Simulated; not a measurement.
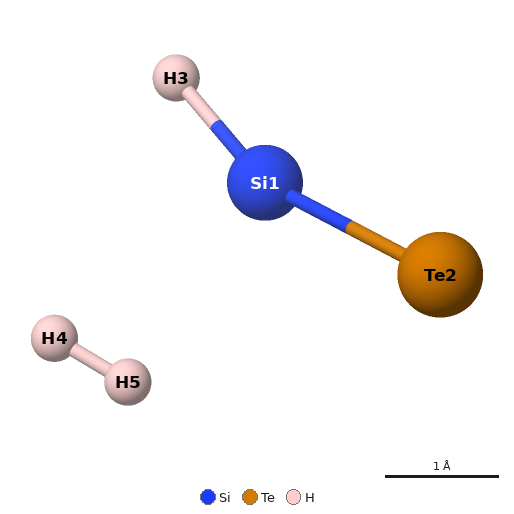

Numbered structure. State: charge +1, singlet. Computed geometry: PBE-D4/def2-SVP optimisation. No frequency run is at hand to confirm it as a minimum.

Which atoms are bonded, and how long are the bonds?

```
   bond  length (Å)
Si1–Te2       2.243
 Si1–H3       1.496
  H4–H5       0.783
```

Cost: the calculation behind this (5 atoms in its input) took 13 s of wall time on 2 threads of Arm Neoverse V1. The host was shared, and the program was a development build.
